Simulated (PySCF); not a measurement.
# BF3: NMR shieldings

Wanted: NMR shieldings for BF3 (`FB(F)F`).

Programs: PySCF 2.14.0, with routines of our own; each step states its level. All values are computed. Atoms count from 0.

### 1 The starting structure

4 atoms, charge 0, multiplicity 1; geometry from: GFN2-xTB.

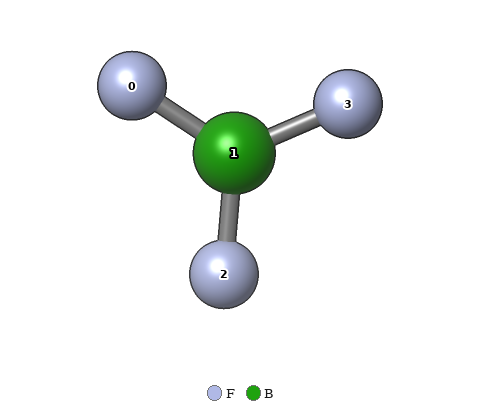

The starting geometry (fluorine light blue, boron green).

### 2 Optimising the geometry at PBE0-D3(BJ)/def2-SVP

Job settings and geometry (Å):

```
{"job": {"xc": "PBE0", "basis": "def2-SVP", "d3": "d3bj", "grid": 1, "maxiter": 30, "shake": 0.01, "kind": "geom"}, "charge": 0, "multiplicity": 1}
F     -1.085180    -0.586440     0.704390
B     -0.003080    -0.003230     0.314550
F      1.124770    -0.476420     0.708250
F      0.001480     1.040720    -0.470640
```

Launch:

```sh
> OMP_NUM_THREADS=1 python heavy_run.py task.json out
```

This one command runs all jobs of the session in turn.

Output:

```text
step   0  E = -323.99287220  max force = 0.028001
step   1  E = -323.99450016  max force = 0.004501
step   2  E = -323.99456668  max force = 0.003287
step   3  E = -323.99459786  max force = 0.002274
step   4  E = -323.99453260  max force = 0.005650
step   5  E = -323.99464253  max force = 0.002498
step   6  E = -323.99468234  max force = 0.000810
step   7  E = -323.99469994  max force = 0.000492
step   8  E = -323.99473140  max force = 0.000464
step   9  E = -323.99474570  max force = 0.000561
step  10  E = -323.99476810  max force = 0.001020
step  11  E = -323.99477466  max force = 0.000726
step  12  E = -323.99478418  max force = 0.000305
optimisation converged
```

It took 9.1 s on 1 thread of Arm Neoverse V1, shared host; peak memory 0.28 GiB.

Relaxation path: (the energy doesn't fall at every step)

| step | energy from step 0 (eV) | largest force component (eV/Å) |
| --- | --- | --- |
| 0 | 0.0000 | 1.4399 |
| 1 | -0.0443 | 0.2315 |
| 2 | -0.0461 | 0.1690 |
| 3 | -0.0470 | 0.1169 |
| 4 | -0.0452 | 0.2905 |
| 5 | -0.0482 | 0.1285 |
| 6 | -0.0493 | 0.0417 |
| 7 | -0.0497 | 0.0253 |
| 8 | -0.0506 | 0.0239 |
| 9 | -0.0510 | 0.0288 |
| 10 | -0.0516 | 0.0525 |
| 11 | -0.0518 | 0.0373 |
| 12 | -0.0520 | 0.0157 |

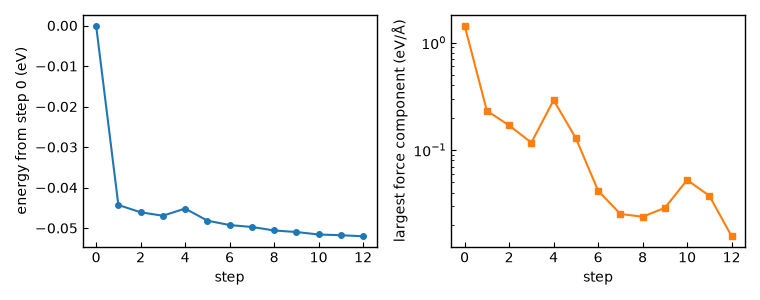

Energy and largest force along the relaxation.

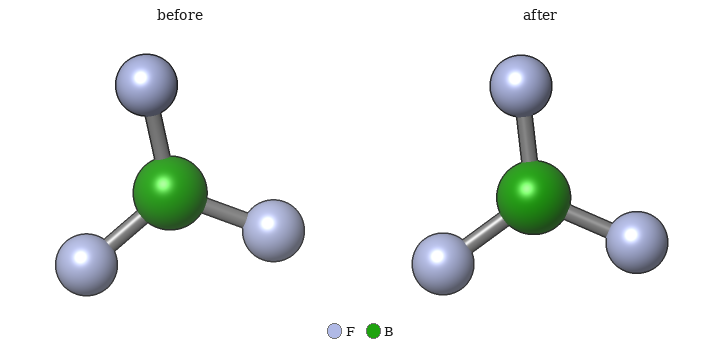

The geometry before (left) and after (right).

Distances of close pairs at the start and the end, largest changes first:

```
 bond  before (Å)  after (Å)  change (Å)
B1–F2       1.285      1.309      +0.025
F0–B1       1.290      1.310      +0.020
B1–F3       1.306      1.309      +0.003
```

The end geometry stands in the next job.

```
                         at the end point                  value
  point group (found at 0.08 Å tolerance)                    D3h
rotational constants (GHz, main isotopes)  10.358, 10.324, 5.170
                        dipole moment (D)                   0.01
```

### 3 NMR shieldings: PBE0/pcJ-1, spin–orbit

Job settings and geometry (Å):

```
{"job": {"xc": "PBE0", "basis": {"default": "pcJ-1"}, "rel": "so", "kind": "hnmr"}, "charge": 0, "multiplicity": 1}
F     -1.013839    -0.793689     0.596597
B      0.039729    -0.073921     0.300679
F      1.230871    -0.465254     0.678365
F     -0.097761     1.037981    -0.377155
```

Level: PBE0/pcJ-1 GIAO NMR shielding, X2C with spin-orbit coupling, screened-nuclear two-electron part, Gaussian nuclei, gas phase.

Output:

```text
spin-free SCF
coarse grid: 4344 points
cycle   1  E = -324.4024469927  dE =  4.527e-01  |g| = 7.260e-01  |ddm| = 1.745e+00
cycle   2  E = -324.3470339917  dE =  5.541e-02  |g| = 9.939e-01  |ddm| = 6.577e-01
cycle   3  E = -324.4808740492  dE = -1.338e-01  |g| = 1.589e-02  |ddm| = 3.666e-01
cycle   4  E = -324.4809061773  dE = -3.213e-05  |g| = 5.183e-03  |ddm| = 1.060e-02
cycle   5  E = -324.4809099556  dE = -3.778e-06  |g| = 5.192e-04  |ddm| = 3.018e-03
final grid: 46024 points
cycle   6  E = -324.5159407356  dE = -1.467e-04  |g| = 3.217e-03  |ddm| = 1.196e-02
cycle   7  E = -324.5159406652  dE =  7.036e-08  |g| = 2.647e-03  |ddm| = 1.755e-03
cycle   8  E = -324.5159414408  dE = -7.756e-07  |g| = 7.128e-04  |ddm| = 1.128e-03
cycle   9  E = -324.5159415087  dE = -6.783e-08  |g| = 1.194e-04  |ddm| = 3.075e-04
cycle  10  E = -324.5159415105  dE = -1.885e-09  |g| = 4.054e-05  |ddm| = 6.030e-05
converged SCF energy = -324.5159415105
two-component SCF
cycle   1  E = -324.5159336509  dE = -3.245e+02  |FDS-SDF| = 2.717e-02
cycle   2  E = -324.5159606310  dE = -2.698e-05  |FDS-SDF| = 1.461e-03
cycle   3  E = -324.5159613895  dE = -7.585e-07  |FDS-SDF| = 2.573e-04
cycle   4  E = -324.5159614269  dE = -3.744e-08  |FDS-SDF| = 1.273e-04
cycle   5  E = -324.5159614292  dE = -2.261e-09  |FDS-SDF| = 2.467e-05
converged, E = -324.5159614292

Field gradients (au) and densities at the nuclei (bohr^-3)
atom        Vxx        Vyy        Vzz        centre      nuclear mean
  0 F     -0.2628    -1.1800     1.4428        449.402        449.383
  1 B     -0.1280    -0.1282     0.2562         70.745         70.744
  2 F     -0.2616    -1.1803     1.4419        449.402        449.383
  3 F     -0.2603    -1.1811     1.4414        449.402        449.382

Core orbital energies (eV)
atom   shell        mean    spread

Shielding tensors (ppm)
atom      isotropic    diamagn.    paramagn.     s11        s22        s33       span
  0 F       307.09      465.29     -158.20     175.06     366.39     379.81     204.75
  1 B        92.51      193.66     -101.15      82.81      97.29      97.42      14.62
  2 F       307.03      465.20     -158.17     175.01     366.25     379.84     204.83
  3 F       306.78      465.64     -158.87     174.65     365.98     379.69     205.04
```

Run time: 8.6 s. Hardware: 1 thread of Arm Neoverse V1, shared host; peak memory 0.61 GiB.

In short:

```
                       quantity      value
energy from spin-orbit coupling  0.0000 Eh
```

### 4 NMR shieldings: PBE0/pcJ-1, spin–orbit

Job settings and geometry (Å):

```
{"job": {"xc": "PBE0", "basis": {"default": "pcJ-1"}, "rel": "so", "snso": false, "kind": "hnmr"}, "charge": 0, "multiplicity": 1}
F     -1.013839    -0.793689     0.596597
B      0.039729    -0.073921     0.300679
F      1.230871    -0.465254     0.678365
F     -0.097761     1.037981    -0.377155
```

Level: PBE0/pcJ-1 GIAO NMR shielding, X2C with spin-orbit coupling, one-electron part alone, Gaussian nuclei, gas phase.

Output:

```text
spin-free SCF
coarse grid: 4344 points
cycle   1  E = -324.4024469927  dE =  4.527e-01  |g| = 7.260e-01  |ddm| = 1.745e+00
cycle   2  E = -324.3470339917  dE =  5.541e-02  |g| = 9.939e-01  |ddm| = 6.577e-01
cycle   3  E = -324.4808740492  dE = -1.338e-01  |g| = 1.589e-02  |ddm| = 3.666e-01
cycle   4  E = -324.4809061773  dE = -3.213e-05  |g| = 5.183e-03  |ddm| = 1.060e-02
cycle   5  E = -324.4809099556  dE = -3.778e-06  |g| = 5.192e-04  |ddm| = 3.018e-03
final grid: 46024 points
cycle   6  E = -324.5159407356  dE = -1.467e-04  |g| = 3.217e-03  |ddm| = 1.196e-02
cycle   7  E = -324.5159406652  dE =  7.036e-08  |g| = 2.647e-03  |ddm| = 1.755e-03
cycle   8  E = -324.5159414408  dE = -7.756e-07  |g| = 7.128e-04  |ddm| = 1.128e-03
cycle   9  E = -324.5159415087  dE = -6.783e-08  |g| = 1.194e-04  |ddm| = 3.075e-04
cycle  10  E = -324.5159415105  dE = -1.885e-09  |g| = 4.054e-05  |ddm| = 6.030e-05
converged SCF energy = -324.5159415105
two-component SCF
cycle   1  E = -324.5159285261  dE = -3.245e+02  |FDS-SDF| = 3.493e-02
cycle   2  E = -324.5159732635  dE = -4.474e-05  |FDS-SDF| = 1.884e-03
cycle   3  E = -324.5159745314  dE = -1.268e-06  |FDS-SDF| = 3.277e-04
cycle   4  E = -324.5159745951  dE = -6.373e-08  |FDS-SDF| = 1.275e-04
cycle   5  E = -324.5159745974  dE = -2.299e-09  |FDS-SDF| = 3.717e-05
converged, E = -324.5159745974

Field gradients (au) and densities at the nuclei (bohr^-3)
atom        Vxx        Vyy        Vzz        centre      nuclear mean
  0 F     -0.2628    -1.1800     1.4428        449.402        449.383
  1 B     -0.1280    -0.1282     0.2562         70.745         70.744
  2 F     -0.2616    -1.1803     1.4419        449.402        449.383
  3 F     -0.2603    -1.1811     1.4414        449.402        449.382

Core orbital energies (eV)
atom   shell        mean    spread

Shielding tensors (ppm)
atom      isotropic    diamagn.    paramagn.     s11        s22        s33       span
  0 F       307.19      465.29     -158.10     175.30     366.41     379.86     204.56
  1 B        92.66      193.66     -101.00      83.10      97.37      97.50      14.40
  2 F       307.14      465.21     -158.07     175.25     366.27     379.90     204.64
  3 F       306.88      465.65     -158.76     174.90     366.00     379.75     204.85
```

It took 8.7 s on 1 thread of Arm Neoverse V1, shared host; peak memory 0.62 GiB.

From this job:

```
                       quantity      value
energy from spin-orbit coupling  0.0000 Eh
```

### 5 NMR shieldings: PBE0/pcJ-1, spin-free

Job settings and geometry (Å):

```
{"job": {"xc": "PBE0", "basis": {"default": "pcJ-1"}, "rel": "sf", "kind": "hnmr"}, "charge": 0, "multiplicity": 1}
F     -1.013839    -0.793689     0.596597
B      0.039729    -0.073921     0.300679
F      1.230871    -0.465254     0.678365
F     -0.097761     1.037981    -0.377155
```

Level: PBE0/pcJ-1 GIAO NMR shielding, spin-free X2C, Gaussian nuclei, gas phase.

Output:

```text
spin-free SCF
coarse grid: 4344 points
cycle   1  E = -324.4024469927  dE =  4.527e-01  |g| = 7.260e-01  |ddm| = 1.745e+00
cycle   2  E = -324.3470339917  dE =  5.541e-02  |g| = 9.939e-01  |ddm| = 6.577e-01
cycle   3  E = -324.4808740492  dE = -1.338e-01  |g| = 1.589e-02  |ddm| = 3.666e-01
cycle   4  E = -324.4809061773  dE = -3.213e-05  |g| = 5.183e-03  |ddm| = 1.060e-02
cycle   5  E = -324.4809099556  dE = -3.778e-06  |g| = 5.192e-04  |ddm| = 3.018e-03
final grid: 46024 points
cycle   6  E = -324.5159407356  dE = -1.467e-04  |g| = 3.217e-03  |ddm| = 1.196e-02
cycle   7  E = -324.5159406652  dE =  7.036e-08  |g| = 2.647e-03  |ddm| = 1.755e-03
cycle   8  E = -324.5159414408  dE = -7.756e-07  |g| = 7.128e-04  |ddm| = 1.128e-03
cycle   9  E = -324.5159415087  dE = -6.783e-08  |g| = 1.194e-04  |ddm| = 3.075e-04
cycle  10  E = -324.5159415105  dE = -1.885e-09  |g| = 4.054e-05  |ddm| = 6.030e-05
converged SCF energy = -324.5159415105
check of the scalar solution
cycle   1  E = -324.5159415105  dE = -3.245e+02  |FDS-SDF| = 4.054e-05
cycle   2  E = -324.5159415104  dE =  1.302e-10  |FDS-SDF| = 5.240e-05
converged, E = -324.5159415104

Field gradients (au) and densities at the nuclei (bohr^-3)
atom        Vxx        Vyy        Vzz        centre      nuclear mean
  0 F     -0.2629    -1.1800     1.4428        449.402        449.383
  1 B     -0.1280    -0.1282     0.2562         70.745         70.744
  2 F     -0.2615    -1.1803     1.4418        449.402        449.382
  3 F     -0.2603    -1.1811     1.4414        449.402        449.382

Core orbital energies (eV)
atom   shell        mean    spread

Shielding tensors (ppm)
atom      isotropic    diamagn.    paramagn.     s11        s22        s33       span
  0 F       302.54      468.40     -165.85     170.03     362.17     375.43     205.40
  1 B        91.36      194.17     -102.81      81.18      96.39      96.52      15.34
  2 F       302.48      468.31     -165.83     169.97     362.02     375.45     205.48
  3 F       302.23      468.75     -166.52     169.62     361.76     375.32     205.70
```

Wall time 3.3 s (1 thread of Arm Neoverse V1, shared host); peak memory 0.54 GiB.

### 6 NMR shieldings: PBE0/pcJ-1, spin-free

Job settings and geometry (Å):

```
{"job": {"xc": "PBE0", "basis": {"default": "pcJ-1"}, "rel": "sf", "two": true, "kind": "hnmr"}, "charge": 0, "multiplicity": 1}
F     -1.013839    -0.793689     0.596597
B      0.039729    -0.073921     0.300679
F      1.230871    -0.465254     0.678365
F     -0.097761     1.037981    -0.377155
```

Method: PBE0/pcJ-1 GIAO NMR shielding, X2C without spin-orbit coupling but with the spin-dependent field terms, Gaussian nuclei, gas phase.

Output:

```text
spin-free SCF
coarse grid: 4344 points
cycle   1  E = -324.4024469927  dE =  4.527e-01  |g| = 7.260e-01  |ddm| = 1.745e+00
cycle   2  E = -324.3470339917  dE =  5.541e-02  |g| = 9.939e-01  |ddm| = 6.577e-01
cycle   3  E = -324.4808740492  dE = -1.338e-01  |g| = 1.589e-02  |ddm| = 3.666e-01
cycle   4  E = -324.4809061773  dE = -3.213e-05  |g| = 5.183e-03  |ddm| = 1.060e-02
cycle   5  E = -324.4809099556  dE = -3.778e-06  |g| = 5.192e-04  |ddm| = 3.018e-03
final grid: 46024 points
cycle   6  E = -324.5159407356  dE = -1.467e-04  |g| = 3.217e-03  |ddm| = 1.196e-02
cycle   7  E = -324.5159406652  dE =  7.036e-08  |g| = 2.647e-03  |ddm| = 1.755e-03
cycle   8  E = -324.5159414408  dE = -7.756e-07  |g| = 7.128e-04  |ddm| = 1.128e-03
cycle   9  E = -324.5159415087  dE = -6.783e-08  |g| = 1.194e-04  |ddm| = 3.075e-04
cycle  10  E = -324.5159415105  dE = -1.885e-09  |g| = 4.054e-05  |ddm| = 6.030e-05
converged SCF energy = -324.5159415105
two-component SCF
cycle   1  E = -324.5159415105  dE = -3.245e+02  |FDS-SDF| = 4.054e-05
cycle   2  E = -324.5159415103  dE =  1.331e-10  |FDS-SDF| = 5.240e-05
converged, E = -324.5159415103

Field gradients (au) and densities at the nuclei (bohr^-3)
atom        Vxx        Vyy        Vzz        centre      nuclear mean
  0 F     -0.2629    -1.1800     1.4428        449.402        449.383
  1 B     -0.1280    -0.1282     0.2562         70.745         70.744
  2 F     -0.2615    -1.1803     1.4418        449.402        449.382
  3 F     -0.2603    -1.1811     1.4414        449.402        449.382

Core orbital energies (eV)
atom   shell        mean    spread

Shielding tensors (ppm)
atom      isotropic    diamagn.    paramagn.     s11        s22        s33       span
  0 F       306.81      465.26     -158.45     174.37     366.29     379.76     205.39
  1 B        92.02      193.70     -101.67      81.86      97.04      97.17      15.31
  2 F       306.74      465.17     -158.43     174.31     366.14     379.78     205.47
  3 F       306.50      465.61     -159.12     173.96     365.87     379.65     205.69
```

It took 7.5 s on 1 thread of Arm Neoverse V1, shared host; peak memory 0.62 GiB.

### 7 NMR shieldings: PBE0/pcJ-1, non-relativistic

Job settings and geometry (Å):

```
{"job": {"xc": "PBE0", "basis": {"default": "pcJ-1"}, "rel": "nr", "kind": "hnmr"}, "charge": 0, "multiplicity": 1}
F     -1.013839    -0.793689     0.596597
B      0.039729    -0.073921     0.300679
F      1.230871    -0.465254     0.678365
F     -0.097761     1.037981    -0.377155
```

Level: PBE0/pcJ-1 GIAO NMR shielding, non-relativistic, Gaussian nuclei, gas phase.

Output:

```text
non-relativistic SCF
coarse grid: 4344 points
cycle   1  E = -324.1364895650  dE =  4.493e-01  |g| = 7.074e-01  |ddm| = 1.746e+00
cycle   2  E = -324.0843168803  dE =  5.217e-02  |g| = 9.693e-01  |ddm| = 6.450e-01
cycle   3  E = -324.2118186008  dE = -1.275e-01  |g| = 1.730e-02  |ddm| = 3.573e-01
cycle   4  E = -324.2118574367  dE = -3.884e-05  |g| = 5.483e-03  |ddm| = 1.156e-02
cycle   5  E = -324.2118616992  dE = -4.262e-06  |g| = 4.993e-04  |ddm| = 3.179e-03
final grid: 46024 points
cycle   6  E = -324.2454986655  dE = -1.442e-04  |g| = 3.179e-03  |ddm| = 1.194e-02
cycle   7  E = -324.2454986101  dE =  5.539e-08  |g| = 2.573e-03  |ddm| = 1.711e-03
cycle   8  E = -324.2454993379  dE = -7.278e-07  |g| = 7.177e-04  |ddm| = 1.105e-03
cycle   9  E = -324.2454994065  dE = -6.867e-08  |g| = 1.170e-04  |ddm| = 3.068e-04
cycle  10  E = -324.2454994084  dE = -1.811e-09  |g| = 3.969e-05  |ddm| = 5.913e-05
converged SCF energy = -324.2454994084
check of the scalar solution
cycle   1  E = -324.2454994084  dE = -3.242e+02  |FDS-SDF| = 3.969e-05
cycle   2  E = -324.2454994082  dE =  1.245e-10  |FDS-SDF| = 5.123e-05
converged, E = -324.2454994082

Field gradients (au) and densities at the nuclei (bohr^-3)
atom        Vxx        Vyy        Vzz        centre      nuclear mean
  0 F     -0.2611    -1.1770     1.4381        444.652        444.626
  1 B     -0.1280    -0.1283     0.2563         70.525         70.524
  2 F     -0.2598    -1.1773     1.4371        444.652        444.626
  3 F     -0.2586    -1.1781     1.4367        444.652        444.625

Core orbital energies (eV)
atom   shell        mean    spread

Shielding tensors (ppm)
atom      isotropic    diamagn.    paramagn.     s11        s22        s33       span
  0 F       302.67      468.26     -165.59     170.47     361.94     375.61     205.14
  1 B        91.42      194.14     -102.72      81.24      96.45      96.58      15.33
  2 F       302.61      468.18     -165.57     170.41     361.79     375.63     205.23
  3 F       302.36      468.62     -166.26     170.06     361.53     375.50     205.44
```

Run time: 3 s. Hardware: 1 thread of Arm Neoverse V1, shared host; peak memory 0.54 GiB.

### 8 NMR shieldings: GIAO PBE0/pcJ-1, non-relativistic

Job settings and geometry (Å):

```
{"job": {"xc": "PBE0", "basis": {"default": "pcJ-1"}, "rel": "ecp", "pop": false, "kind": "hnmr"}, "charge": 0, "multiplicity": 1}
F     -1.013839    -0.793689     0.596597
B      0.039729    -0.073921     0.300679
F      1.230871    -0.465254     0.678365
F     -0.097761     1.037981    -0.377155
```

With the program's defaults for keys left out, this is: GIAO PBE0/pcJ-1 NMR shielding, scalar-relativistic core potentials on the heavy atoms, no spin-orbit coupling, gas phase.

Output:

```text
coarse grid: 4344 points
cycle   1  E = -324.1365612423  dE =  4.493e-01  |g| = 7.074e-01  |ddm| = 1.746e+00
cycle   2  E = -324.0843883873  dE =  5.217e-02  |g| = 9.694e-01  |ddm| = 6.450e-01
cycle   3  E = -324.2118904342  dE = -1.275e-01  |g| = 1.730e-02  |ddm| = 3.573e-01
cycle   4  E = -324.2119292694  dE = -3.884e-05  |g| = 5.483e-03  |ddm| = 1.156e-02
cycle   5  E = -324.2119335318  dE = -4.262e-06  |g| = 4.993e-04  |ddm| = 3.179e-03
final grid: 46024 points
cycle   6  E = -324.2455706566  dE = -1.442e-04  |g| = 3.179e-03  |ddm| = 1.194e-02
cycle   7  E = -324.2455706012  dE =  5.539e-08  |g| = 2.573e-03  |ddm| = 1.711e-03
cycle   8  E = -324.2455713290  dE = -7.278e-07  |g| = 7.177e-04  |ddm| = 1.105e-03
cycle   9  E = -324.2455713977  dE = -6.867e-08  |g| = 1.170e-04  |ddm| = 3.068e-04
cycle  10  E = -324.2455713995  dE = -1.810e-09  |g| = 3.969e-05  |ddm| = 5.913e-05
cycle  11  E = -324.2455713997  dE = -2.158e-10  |g| = 5.658e-06  |ddm| = 1.701e-05
converged SCF energy = -324.2455713997

GIAO shielding tensors (ppm)
atom      isotropic    diamagn.    paramagn.     s11        s22        s33       span
  0 F      302.674     468.264    -165.591    170.469    361.941    375.611    205.142
  1 B       91.424     194.141    -102.717     81.245     96.450     96.579     15.334
  2 F      302.616     468.180    -165.563    170.414    361.793    375.642    205.227
  3 F      302.364     468.620    -166.256    170.061    361.529    375.503    205.442
```

It took 2.2 s on 1 thread of Arm Neoverse V1, shared host; peak memory 0.51 GiB.

No atom here is heavy enough for this basis to carry a core potential, so the run is all-electron and non-relativistic.

### 9 Shieldings side by side

```csv
run,F2,F0,F3,B1,time
"step 3, PBE0/pcJ-1, spin–orbit",307.0,307.1,306.8,92.5,8.6 s
"step 4, PBE0/pcJ-1, spin–orbit (one-electron part alone)",307.1,307.2,306.9,92.7,8.7 s
"step 5, PBE0/pcJ-1, spin-free",302.5,302.5,302.2,91.4,3.3 s
"step 6, PBE0/pcJ-1, spin-free with spin-dependent field terms",306.7,306.8,306.5,92.0,7.5 s
"step 7, PBE0/pcJ-1, non-relativistic",302.6,302.7,302.4,91.4,3 s
"step 8, GIAO PBE0/pcJ-1, non-relativistic",302.6,302.7,302.4,91.4,2.2 s
```

### 10 Summary of results

| quantity | value |
| --- | --- |
| point group | D3h |
| rotational constants (main isotopes) | 10.36, 10.32, 5.17 GHz |
| energy from spin-orbit coupling (step 3, PBE0/pcJ-1, spin–orbit) | 0.0000 Eh |
| shieldings (step 3, PBE0/pcJ-1, spin–orbit) | F0 307.1, B1 92.5, F2 307.0, F3 306.8 ppm |
| energy from spin-orbit coupling (step 4, PBE0/pcJ-1, spin–orbit (one-electron part alone)) | 0.0000 Eh |
| shieldings (step 4, PBE0/pcJ-1, spin–orbit (one-electron part alone)) | F0 307.2, B1 92.7, F2 307.1, F3 306.9 ppm |
| shieldings (step 5, PBE0/pcJ-1, spin-free) | F0 302.5, B1 91.4, F2 302.5, F3 302.2 ppm |
| shieldings (step 6, PBE0/pcJ-1, spin-free with spin-dependent field terms) | F0 306.8, B1 92.0, F2 306.7, F3 306.5 ppm |
| shieldings (step 7, PBE0/pcJ-1, non-relativistic) | F0 302.7, B1 91.4, F2 302.6, F3 302.4 ppm |
| shieldings (step 8, GIAO PBE0/pcJ-1, non-relativistic) | F0 302.7, B1 91.4, F2 302.6, F3 302.4 ppm |

Over 12 steps the energy fell by 0.052 eV; of the close pairs, B1–F2 changed most, 1.285 to 1.309 Å. F2 (with its equivalent atoms) moves most between the runs, by 5 ppm; the labels say what changes from run to run.
